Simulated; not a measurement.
# Stack of 2H-CrOSe under HfSi2N4, upper layer turned by 180° in a perpendicular field

Aim: how the stack of 2H-CrOSe under HfSi2N4, upper layer turned by 180° screens a field along its normal, and what the field does to its bands. A positive field points along +c.

Calculated with an electronic-structure code; plane-wave DFT, PBE-D4, built-in PAW, in the first sound run; inputs show where later runs differ.

## 1. Starting point

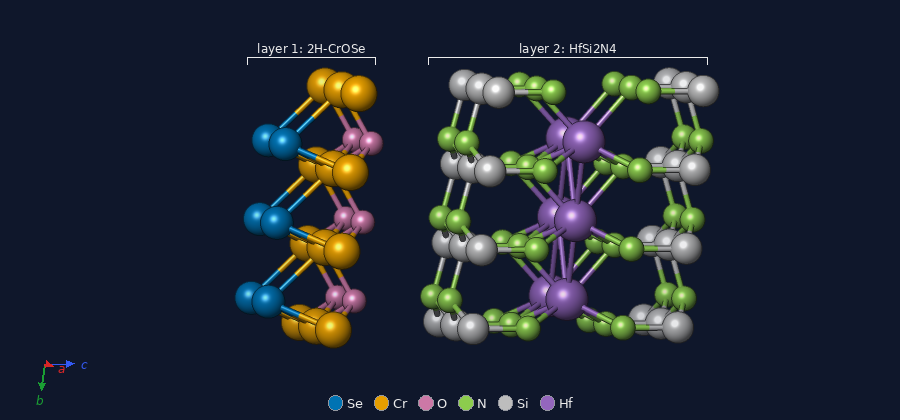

The cell as given, from the side, with the c axis across the page (selenium blue, chromium orange, oxygen pink, nitrogen green, silicon light grey, hafnium purple). 2×3×1 cells are drawn. Bonds to atoms that aren't drawn are left out. Some periodic images of atoms are drawn too.

The cell holds 10 atoms: 1 Se, 1 Cr, 1 O, 4 N, 2 Si and 1 Hf. Its edges and angles: a = 2.923 Å, b = 2.923 Å, c = 31.252 Å, α = 90.0°, β = 90.0°, γ = 120.0°. Regions: layer 1: 2H-CrOSe, 3 atoms (1 Se, 1 Cr and 1 O); layer 2: HfSi2N4, 7 atoms (4 N, 2 Si and 1 Hf). Vacuum lies along c.

Coordinates:

```xyz
10
Lattice="2.9234 0.0000 0.0000 -1.4617 2.5317 0.0000 0.0000 0.0000 31.2516" Properties=species:S:1:pos:R:3
Se    0.0000    1.6878    9.0000
Cr    0.0000    0.0000   10.8029
O     0.0000    1.6878   11.7375
N     0.0000    1.6878   14.7875
Si    0.0000    0.0000   15.2569
N     0.0000    0.0000   17.0069
Hf    0.0000    1.6878   18.5196
N     0.0000    0.0000   20.0322
Si    0.0000    0.0000   21.7822
N     0.0000    1.6878   22.2516
```

## 2. Relaxation

The starting cell is a guess, so the in-plane lattice and the atoms are relaxed first, with the slab cut off from its images along the normal. The program lengthens the vector along the normal by itself, so c and the volume that it reports differ from the typed ones.

input.yaml reads:

```yaml
crystal:
  lattice:
    - [2.923391, 0.0, 0.0]
    - [-1.4616955, 2.5317308712, 0.0]
    - [0.0, 0.0, 31.2516280649]
  atoms:
    - { symbol: Se, position: [0.3333333333, 0.6666666667, 0.2879849965] }
    - { symbol: Cr, position: [0.0, 0.0, 0.3456751604] }
    - { symbol: O, position: [0.3333333333, 0.6666666667, 0.3755796534] }
    - { symbol: "N", position: [0.3333333333, 0.6666666667, 0.4731745689] }
    - { symbol: Si, position: [0.0, 0.0, 0.4881956193] }
    - { symbol: "N", position: [0.0, 0.0, 0.544192702] }
    - { symbol: Hf, position: [0.3333333333, 0.6666666667, 0.5925947862] }
    - { symbol: "N", position: [0.0, 0.0, 0.6409968704] }
    - { symbol: Si, position: [0.0, 0.0, 0.696993953] }
    - { symbol: "N", position: [0.3333333333, 0.6666666667, 0.7120150035] }
  periodic: [true, true, false]
kpoints:
  mp_grid: { grid: [12, 12, 1] }
hamiltonian:
  xc: pbe
  dispersion: d4
scf:
  occupations: { method: fermi_dirac, width: 0.05 }
  convergence: { dr2_threshold: 1.0e-09 }
relax:
  f_tol: 0.004
  max_steps: 90
  cell: {}
output:
  write_potential: true
  write_density: true
  volumetric_format: npy
```

On the command line:

```console
> dft run input.yaml --threads 4 --pin off --max-ram 6144MiB --backend cpu --events-out ev --progress --plain --runs-dir out
```

Numbers of over 12 decimals in the logs are rounded to 6 here.

The log of the run:

```text
Warning: crystal.periodic: the lattice vector that does not repeat stood 0.000° off the slab's normal, 31.252 Å along it as the deck builds it. The run solves the slab on a vector along the normal, 50.303 Å long, with every atom where it was (on the deck's vector they left 18.00 Å outside them, and the widest stretch free of ions among them is 3.05 Å). A fractional position that the run reports is one of the run's ce [...]
Warning: relax.cell: scf.convergence.dr2_threshold = 1e-9 eV is looser than the 1.84966579428e-10 eV advised for a relaxation that steers and ends on the stress (1e-10 eV for each atom of the cell: 10, times the square of relax.cell.stress_2d_tol = 0.05 N/m over 23.3 Å (the atoms' height at the walk's start and 5 Å past either face), 2.150e-2 GPa, over a crystal's default 0.05). What an SCF threshold leaves in a stress goes as its square root, and in the free energy as the threshold itself, and one threshold admits the most on a small cell: [figures from the program's tests cut] Set scf.convergence.dr2_threshold to 1.84966579428e-10 eV or tighter. [rest of the remark cut]
crystal.periodic: the lattice vector that does not repeat stood 0.000° off the slab's normal, 31.252 Å along it as the deck builds it. The run solves the slab on a vector along the normal, 50.303 Å long, with every atom where it was (on the deck's vector they left 18.00 Å outside them, and the widest stretch free of ions among them is 3.05 Å). A fractional position that the run reports is one of the run's cell, which [...]
Engine: dft, x86_64-unknown-linux-gnu
Pseudopotentials: kind: paw
Pseudopotential: Se, paw, valence charge 16, recommended cutoff 420 eV (normal), Se.paw
Pseudopotential: Cr, paw, valence charge 14, recommended cutoff 420 eV (normal), Cr.paw
Pseudopotential: O, paw, valence charge 6, recommended cutoff 420 eV (normal), O.paw
Pseudopotential: N, paw, valence charge 5, recommended cutoff 420 eV (normal), N.paw
Pseudopotential: Si, paw, valence charge 4, recommended cutoff 420 eV (normal), Si.paw
Pseudopotential: Hf, paw, valence charge 26, recommended cutoff 420 eV (normal), Hf.paw
Functional definition: PBE
  parameter kappa = 0.804
  parameter beta = 0.066725
  exchange = pbe_x(kappa = kappa, mu = beta*pi^2/3)
  correlation = pbe_c(beta = beta)
Crystal: 10 atoms, lattice volume = 372.306 Å³
Basis set: ecut = 420 eV, 7201 PW (Γ), exchange–correlation on 40×40×720 points (8 copies of the dense FFT grid, shifted against one another)
Bands: 55, of which v1, the nominal top of the filled ones, is band 45 counted from 1 (44 counted from 0)
Symmetry: 6 space group operations
Space group: P3m1 (ITA 156), of the structure as read, at distance tolerance 7.2e-5 Å
k-points: 19 of 144 (time reversal used)
Non-local potential: Se, projectors of the file, l = 0: 2, l = 1: 2, l = 2: 3, l = 3: 1
Non-local potential: Cr, projectors of the file, l = 0: 3, l = 1: 2, l = 2: 3, l = 3: 1
Non-local potential: O, projectors of the file, l = 0: 2, l = 1: 2, l = 2: 1
Non-local potential: N, projectors of the file, l = 0: 2, l = 1: 2, l = 2: 1
Non-local potential: Si, projectors of the file, l = 0: 2, l = 1: 2, l = 2: 2
Non-local potential: Hf, projectors of the file, l = 0: 3, l = 1: 2, l = 2: 2, l = 3: 3
PAW form: soft (Blöchl's): semilocal exchange-correlation on the pseudo side does not see the compensation charge
PAW one-centre angular grid: Se, 590 points (default); XC on 64 Gauss nodes
PAW one-centre angular grid: Cr, 590 points (default); XC on 64 Gauss nodes
PAW one-centre angular grid: O, 110 points (default); XC on 64 Gauss nodes
PAW one-centre angular grid: N, 110 points (default); XC on 64 Gauss nodes
PAW one-centre angular grid: Si, 110 points (default); XC on 64 Gauss nodes
PAW one-centre angular grid: Hf, 590 points (default); XC on 64 Gauss nodes
Initial density: superposition of atomic densities (neutral atoms: chi_scale 0, normalization atom), corrected by the library's trained network
Initial wavefunctions: pseudopotential atomic-orbital guess
Functional: x = pbe(κ = 0.804, μ = 0.219515), c = pbe(β = 0.066725)
SCF iter   1: F=—  HF=-27951.388512 eV  |F-HF|=—  |Δ(HF+E_count)|=         —  Δρ=1.04e-2  dr2=3.25e0  ethr=1.77e-3  ⟨swp⟩=15.0  Hψ=7596  notcnv=0  defer=15
preconditioner: auto → LDOS  [metal: Δε(μ)=0.024 eV  Ē_g=10.958 eV  σ=0.050 eV  W_gap=0.12  n_scr=34 (ndim 8)  ℏωp=15.4 eV  f_vac=0.671  D(μ)=2.31/eV (n_scr^D=16)  β→1.0]
SCF iter   2: F=—  HF=-27951.369656 eV  |F-HF|=—  |Δ(HF+E_count)|=   1.89e-2  Δρ=1.07e-2  dr2=1.29e0  ethr=1.77e-3  ⟨swp⟩=2.9  Hψ=1407  notcnv=0  defer=51
SCF iter   3: F=—  HF=-27951.327706 eV  |F-HF|=—  |Δ(HF+E_count)|=   4.19e-2  Δρ=3.05e-3  dr2=1.00e-1  ethr=1.44e-3  ⟨swp⟩=3.0  Hψ=1279  notcnv=0  defer=51
SCF iter   4: F=—  HF=-27951.322959 eV  |F-HF|=—  |Δ(HF+E_count)|=   4.75e-3  Δρ=8.26e-4  dr2=7.85e-3  ethr=1.11e-4  ⟨swp⟩=3.1  Hψ=1921  notcnv=0  defer=51
SCF iter   5: F=—  HF=-27951.323215 eV  |F-HF|=—  |Δ(HF+E_count)|=   2.57e-4  Δρ=3.58e-4  dr2=1.01e-3  ethr=8.72e-6  ⟨swp⟩=3.1  Hψ=1868  notcnv=0  defer=49
SCF iter   6: F=—  HF=-27951.323138 eV  |F-HF|=—  |Δ(HF+E_count)|=   7.69e-5  Δρ=1.44e-4  dr2=1.58e-4  ethr=1.12e-6  ⟨swp⟩=3.4  Hψ=2146  notcnv=0  defer=49
SCF iter   7: F=—  HF=-27951.323169 eV  |F-HF|=—  |Δ(HF+E_count)|=   3.06e-5  Δρ=4.78e-5  dr2=2.00e-5  ethr=1.75e-7  ⟨swp⟩=3.3  Hψ=1951  notcnv=0  defer=49
SCF iter   8: F=—  HF=-27951.323080 eV  |F-HF|=—  |Δ(HF+E_count)|=   8.93e-5  Δρ=2.21e-5  dr2=8.77e-6  ethr=2.22e-8  ⟨swp⟩=3.2  Hψ=2216  notcnv=0  defer=49
SCF iter   9: F=—  HF=-27951.323080 eV  |F-HF|=—  |Δ(HF+E_count)|=   4.39e-9  Δρ=8.49e-6  dr2=1.36e-6  ethr=9.75e-9  ⟨swp⟩=2.1  Hψ=1374  notcnv=0  defer=49
SCF iter  10: F=—  HF=-27951.323138 eV  |F-HF|=—  |Δ(HF+E_count)|=   5.80e-5  Δρ=3.46e-6  dr2=7.06e-8  ethr=1.51e-9  ⟨swp⟩=3.1  Hψ=1966  notcnv=0  defer=49
SCF iter  11: F=—  HF=-27951.323138 eV  |F-HF|=—  |Δ(HF+E_count)|=   5.60e-8  Δρ=1.26e-6  dr2=1.22e-8  ethr=7.85e-11  ⟨swp⟩=3.5  Hψ=2539  notcnv=0  defer=49
SCF iter  12: F=-27951.323138 eV  HF=-27951.323138 eV  |F-HF|=3.06e-8  |Δ(HF+E_count)|=   6.05e-8  Δρ=4.79e-7  dr2=9.49e-10  ethr=1.11e-12  ⟨swp⟩=12.2  Hψ=10935  notcnv=0
[...]
eigensolver tolerance schedule: the retry pair's looser diagonalisation over-reported the residual by 1544.35 of it (diagonalisation noise at 0.18 of the residual, at the tolerance the schedule requests for it); recorded, not acted on — ethr = c·dr2/N_el stays at c = 1.0e-1
preconditioner: auto → LDOS  [metal: Δε(μ)=0.018 eV  Ē_g=10.940 eV  σ=0.050 eV  W_gap=0.09  n_scr=34 (ndim 8)  ℏωp=15.0 eV  f_vac=0.682  D(μ)=2.02/eV (n_scr^D=14)  β→1.0]
SCF iter   2: F=—  HF=-27953.027414 eV  |F-HF|=—  |Δ(HF+E_count)|=   9.49e-4  Δρ=4.24e-6  dr2=1.82e-7  ethr=1.94e-10  ⟨swp⟩=6.2  Hψ=4411  notcnv=0  defer=1
SCF iter   3: F=—  HF=-27953.027414 eV  |F-HF|=—  |Δ(HF+E_count)|=   1.39e-7  Δρ=6.39e-6  dr2=1.56e-6  ethr=1.94e-10  ⟨swp⟩=3.6  Hψ=2069  notcnv=0  defer=1  recentre
SCF iter   4: F=—  HF=-27953.027401 eV  |F-HF|=—  |Δ(HF+E_count)|=   1.23e-5  Δρ=2.69e-6  dr2=5.93e-8  ethr=1.94e-10  ⟨swp⟩=3.8  Hψ=2280  notcnv=0  defer=1
SCF iter   5: F=—  HF=-27953.027411 eV  |F-HF|=—  |Δ(HF+E_count)|=   9.85e-6  Δρ=8.34e-7  dr2=1.29e-9  ethr=6.59e-11  ⟨swp⟩=2.9  Hψ=1626  notcnv=0  defer=1
iter 6 met the thresholds in force, and the SCF goes on: an eigenvalue changes by 3.35 meV, over its tolerance of 1.14 meV (output.eigenvalues, Limitations)
SCF iter   6: F=-27953.027414 eV  HF=-27953.027413 eV  |F-HF|=3.01e-7  |Δ(HF+E_count)|=   2.01e-6  Δρ=3.25e-7  dr2=4.24e-10  ethr=1.11e-12  ⟨swp⟩=24.4  Hψ=10666  notcnv=0
iter 7 met the thresholds in force, and the SCF goes on: an eigenvalue changes by 6.46 meV, over its tolerance of 1.08 meV (output.eigenvalues, Limitations)
SCF iter   7: F=-27953.027414 eV  HF=-27953.027413 eV  |F-HF|=6.54e-8  |Δ(HF+E_count)|=   2.37e-7  Δρ=1.20e-7  dr2=8.75e-11  ethr=1.00e-12  ⟨swp⟩=14.3  Hψ=8465  notcnv=0
Mixer restart at iter 7: flushing history
SCF iter   8: F=-27953.027414 eV  HF=-27953.027414 eV  |F-HF|=2.04e-9  |Δ(HF+E_count)|=   6.51e-8  Δρ=2.42e-7  dr2=1.32e-9  ethr=1.00e-12  ⟨swp⟩=2.0  Hψ=1364  notcnv=0  κ⁻¹=1.0e0(r=1)
SCF iter   9: F=-27953.027414 eV  HF=-27953.027414 eV  |F-HF|=2.84e-10  |Δ(HF+E_count)|=  6.55e-11  Δρ=1.15e-7  dr2=2.59e-10  ethr=1.00e-12  ⟨swp⟩=13.1  Hψ=8158  notcnv=0
WARN: dispersion: an atom stands within reach of a switch of its C6 between two reference coordination numbers of its element: through that C6 alone, e_disp changes by 0.025 eV or more while the distances to its neighbours run over a stretch of 0.05 Å that contains this geometry (sites counted from 0 in the run's list of atoms or, in a supercell that it derives, in that cell's: here a list of 10) — site 1 (Cr): coordination number 6.995 (about 6.48 to 7.51 with every neighbour 0.05 Å farther or nearer), switch near 7.346 between the references 5.099 (weight 1.00) and 9.593 (weight 0.00), e_disp changing by some 0.18 eV. [rest of the remark cut]
SCF 12 converged in 9 iterations: F = -27953.027414 eV  dr2 = 2.59e-10
relax step  12: F+E_penalty+E_count = -27953.02741351 eV  Δ(F+E_penalty+E_count) = -4.615e-4 eV  max|allowed force component| = 1.707e-3 eV/Å  Δτ_max = 0.0000 Å  P = +0.025 N/m  Ω = 390.677 Å³  fix = [c, alpha, beta]  reactions: c +0.000 N/m  stress off target by 2.47e-2 N/m on what of the cell is left free  SCF on the basis re-selected at this cell (its energy is not comparable with the rows above)  (9 SCF iters)
basis re-selected at this cell: Δ(F+E_penalty+E_count) = -4.615e-4 eV, ΔP = +0.004 N/m vs the last step (what re-selecting the basis moved, of the pressure what is left beyond the Pulay correction that the steps carried, after the strain that the cell walked since its last selection, with what the two solves' SCF thresholds leave and, on support functions, any second-order correction that the steps lacked; it is no m [...]
WARN: The output density's exchange-correlation potential varies sharply where the density is thin. Do not read a vacuum level from v_tot or v_xc, or from such a field of the output density. On a cell that repeats whose density bears no net charge and no dipole along the vacuum's axis use v_es (v_loc + v_h of the components); under efield.dipole_correction with no amplitude use v_es + v_field, which holds any externa [...]
SCF converged after 9 iterations
an eigenvalue changed by more than its tolerance at an iteration that met the thresholds in force, so the SCF went on 2 times, its first undamped step at iteration 7: the last check found none over its tolerance
Free energy (F): -27953.027414 eV
Harris-Foulkes:  -27953.027414 eV  (|F-HF|=2.84e-10)
Internal energy: -27953.011588 eV  (E = F + TS)
E sigma→0 (E₀):  -27953.019501 eV
Entropy (-TS):   -0.015826 eV (-1.583 meV/atom)
Fermi energy:    -5.138965 eV
--- Per-component energies (eV) ---
  E_band       = -2141.008503
  E_kinetic    = 1685.122089
  E_local      = -733642.211140  (includes V_loc(G=0)·N_el)
  E_nonlocal   = -1482.143916
  E_hartree    = 365530.533094
  E_xc         = -974.766794
  E_vxc        = -1044.273271  (∫ρ·V_xc dr)
  E_paw        = -11728.507575  (= ΣΔE_a)
  E_vpaw       = 1281.429666  (= ΣTr[D̂ρ^β])
  E_aug_tail   = 0.002675  (compensation charges beyond the density's cutoff)
  E_ewald      = 352661.682194
  E_disp       = -2.722214  (pairwise vdW)
  E_smearing   = -0.015826  (= −TS)
  E_closure    = -0.000000  (closes the sum)
  Σ components = -27953.027414   (vs F -27953.027414, Δ=0.00e0)
--- Forces (eV/Å), atoms counted from 1 ---
  atom   1  Se     0.00000000     0.00000000     0.00170744
  atom   2  Cr     0.00000000    -0.00000000     0.00010366
  atom   3  O      0.00000000     0.00000000    -0.00162095
  atom   4  N      0.00000000    -0.00000000     0.00065443
  atom   5  Si     0.00000000     0.00000000    -0.00047453
  atom   6  N      0.00000000    -0.00000000    -0.00031176
  atom   7  Hf    -0.00000000    -0.00000000     0.00031545
  atom   8  N      0.00000000    -0.00000000    -0.00002027
  atom   9  Si     0.00000000     0.00000000    -0.00050606
  atom  10  N      0.00000000    -0.00000000     0.00016099
  max |Σ_I F_I| component: 8.40e-6 eV/Å
--- 2D stress c σ (N/m, compression-positive) ---
        0.024745       0.000000      -0.000000
        0.000000       0.024745       0.000000
       -0.000000       0.000000       0.000000
  P = ½ c Tr σ = 0.0247 N/m
--- Band table (eV; the first three rows and the last of 19) ---
  k-point 0: bands = [... 41 lower, -6.3787, -6.1565, -6.1565, -4.7525, -3.6109, -3.6109, -2.7895, -2.4271, ... 6 higher]
  k-point 1: bands = [... 41 lower, -6.4444, -6.2780, -6.1441, -4.8738, -3.6903, -3.5895, -3.0314, -2.7410, ... 6 higher]
  k-point 2: bands = [... 41 lower, -6.7032, -6.5875, -6.2056, -5.2533, -4.1698, -3.6532, -3.5645, -3.0786, ... 6 higher]
  k-point 18: bands = [... 41 lower, -7.4466, -6.2464, -6.2082, -5.3860, -5.2320, -4.0588, -3.8079, -3.1472, ... 6 higher]
  the weakly bound empty levels are not read free of the cell's end (no_gap_told)
--- Relaxed structure (10 steps of the walk, 10 accepted, 2 SCFs on fresh bases) ---
  F+E_penalty+E_count = -27953.02741351 eV   max|allowed force component| = 1.707e-3 eV/Å   (the final SCF, on the basis selected at the relaxed cell)
  cell:  # Å, volume = 390.6775 Å³
    - [2.994648, 0, 0]
    - [-1.497324, 2.593441, 0]
    - [0, 0, 50.303256]
  atoms:
    - { symbol: Se, position: [0.333333, 0.666667, 0.183771] }
    - { symbol: Cr, position: [6.450304940478866e-18, -3.700743415524894e-17, 0.217680] }
    - { symbol: O, position: [0.333333, 0.666667, 0.236529] }
    - { symbol: N, position: [0.333333, 0.666667, 0.297460] }
    - { symbol: Si, position: [8.28574212166357e-18, -3.7007434155248937e-17, 0.307055] }
    - { symbol: N, position: [7.779074858436982e-18, -3.700743415524894e-17, 0.341614] }
    - { symbol: Hf, position: [0.333333, 0.666667, 0.366571] }
    - { symbol: N, position: [-1.4758799401832113e-17, -3.700743415524893e-17, 0.391538] }
    - { symbol: Si, position: [-1.5266927255483908e-17, -3.700743415524895e-17, 0.426097] }
    - { symbol: N, position: [0.333333, 0.666667, 0.435798] }
```

It took 5.8 min on 4 threads of AMD EPYC 7R43, shared host; peak memory 1.1 GiB.

This run has no spin polarisation, although Cr can carry a moment.

Relaxation path:

```csv
step,energy less that of the first step (eV),largest force component (eV/Å),volume (Å³)
1,0.0000,4.0661,372.31
2,-1.3318,0.8411,378.76
3,-1.4969,1.2468,403.89
4,-1.5487,1.1435,398.28
5,-1.6716,0.1323,393.70
6,-1.6829,0.0602,390.41
7,-1.6836,0.0147,390.09
8,-1.6836,0.0055,390.16
9,-1.6836,0.0008,390.17
10*,-1.7041,0.0014,390.17
11,-1.7038,0.0017,390.68
12*,-1.7043,0.0017,390.68
```

Relaxation steps marked * repeat the geometry before them on a plane-wave basis chosen anew for their cell, so energy and pressure can jump there.

The run keeps the 6 symmetry operations that it works with, so distortions that break them were not tested.

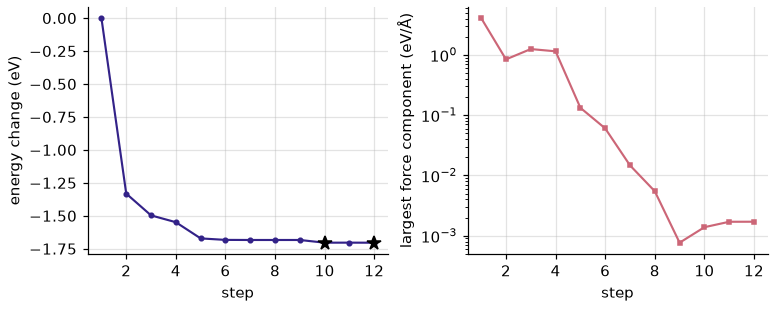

Energy and largest force along the relaxation. Stars mark steps on a basis chosen anew.

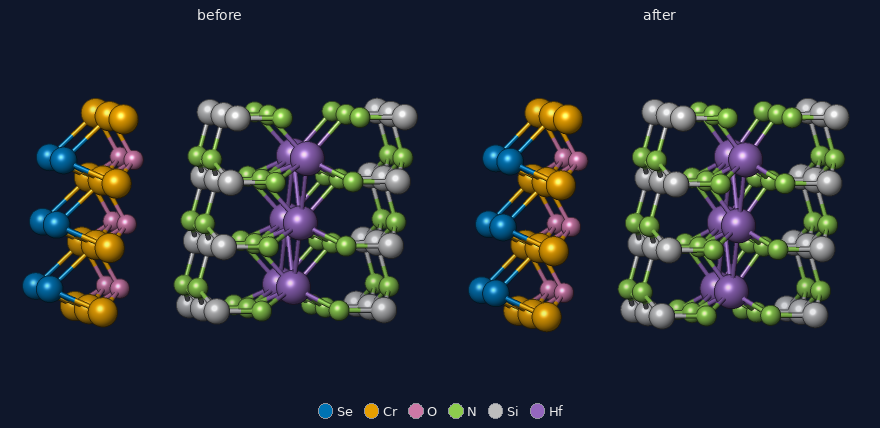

The structure before and after the relaxation, drawn at the same scale. Bonds to atoms that aren't drawn are left out.

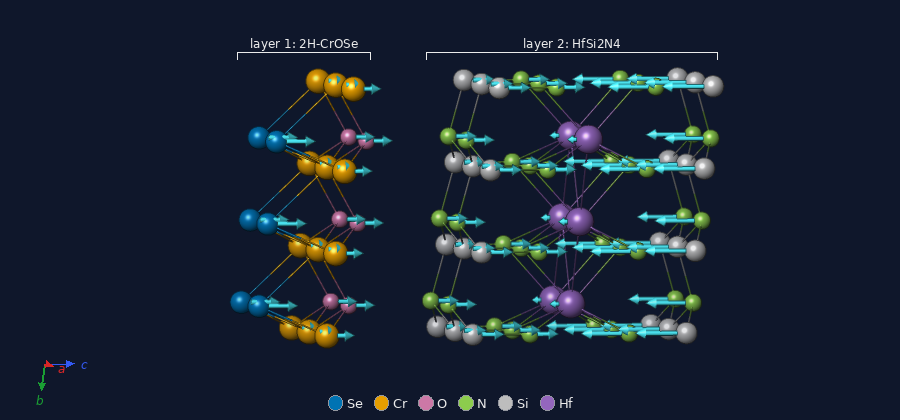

Displacements in the relaxation, exaggerated, measured against the changing cell; the longest in the cell stands for 0.35 Å. Bonds to atoms that aren't drawn are left out. 2×3×1 cells are drawn. Some periodic images of atoms are drawn too.

```csv
cell as run,before,after,change
a (Å),2.923,2.995,+2.4 %
b (Å),2.923,2.995,+2.4 %
```

The atoms that moved most (Å, along periodic axes as changes of fractional coordinates times the final cell, across vacuum about the mean position):

```csv
atom,dx,dy,dz,length
Si9,0.000,0.000,-0.348,0.348
N8,0.000,0.000,-0.337,0.337
N10,0.000,0.000,-0.330,0.330
Se1,0.000,0.000,0.244,0.244
Si5,0.000,0.000,0.189,0.189
N6,0.000,0.000,0.177,0.177
N4,0.000,0.000,0.176,0.176
O3,0.000,0.000,0.161,0.161
```

The relaxed structure:

```cif
data_structure
_symmetry_space_group_name_H-M 'P 1'
_symmetry_Int_Tables_number 1
_cell_length_a 2.9946
_cell_length_b 2.9946
_cell_length_c 50.3033
_cell_angle_alpha 90.000
_cell_angle_beta 90.000
_cell_angle_gamma 120.000
_cell_volume 390.68
loop_
_atom_site_label
_atom_site_type_symbol
_atom_site_fract_x
_atom_site_fract_y
_atom_site_fract_z
_atom_site_occupancy
Se1 Se 0.33333 0.66667 0.18377 1
Cr2 Cr 0.00000 0.00000 0.21768 1
O3 O 0.33333 0.66667 0.23653 1
N4 N 0.33333 0.66667 0.29746 1
Si5 Si 0.00000 0.00000 0.30705 1
N6 N 0.00000 0.00000 0.34161 1
Hf7 Hf 0.33333 0.66667 0.36657 1
N8 N 0.00000 0.00000 0.39154 1
Si9 Si 0.00000 0.00000 0.42610 1
N10 N 0.33333 0.66667 0.43580 1
```

This step gave:

```
energy at zero smearing : -27953.0195 eV
```

The lattice constant a goes from 2.923 to 2.995 Å.

(Part 1 of 3 ends here.)

[Logs are printed without paths, hosts, clocks, repeated set-up lines and the standing remarks that a program may print on its own settings, such as how far it seeks lower states.]

[Hosts, paths, dates, database ids (printed as entryN), source tags and the programs' standing remarks are cut or masked in the printed files.]

[Maps of the electrostatic potential energy from the program leave out the sawtooth potential of an applied field or a dipole correction, so their vacuum need not be flat; planar profiles and work functions include it.]
